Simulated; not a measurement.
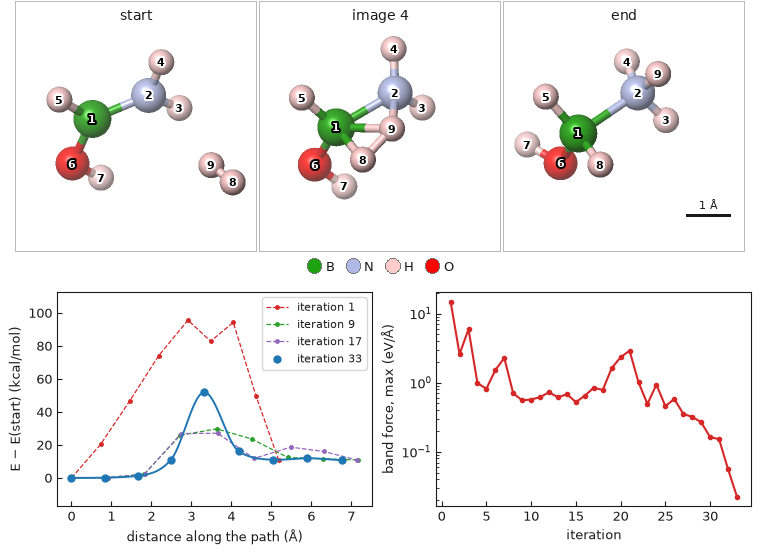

NEB run on BNH$_{6}$O, made up at the start of BNH₄O and H2. Images are numbered from 0 (start) to 8 (end). The plot follows the band through its iterations. Style: ball-and-stick. Shown at a tilt.

These are results of an electronic-structure code, RKS B3LYP-D4/6-31G*, not measurements. Run with 7 movable images; climbing image; force threshold 0.05 eV/Å; iteration limit 60; starting path through a guess of the saddle point.

> Judge this run.

The run is converged, with reservations. The band converged in 33 iterations. The largest component of the band force went from 15 to 0.023 eV/Å. The climbing image converged on the top of the path. Its vibrational analysis gives one imaginary mode (1556i cm⁻¹), as a transition state must have. The first iteration put the highest image at 95.6 kcal/mol. The highest point, image 4, lies 52.0 kcal/mol above the start and 41.1 kcal/mol above the end; the end is at +10.8 kcal/mol relative to the start.

Limits of the set-up: the start holds two separate molecules, 2.8 Å apart at their closest, whose relative position is a soft coordinate.

The run took 2.7 min on 1 thread of AMD EPYC 9R45 96-Core Processor (Zen 5), with other jobs on the host, peak memory 0.13 GiB.
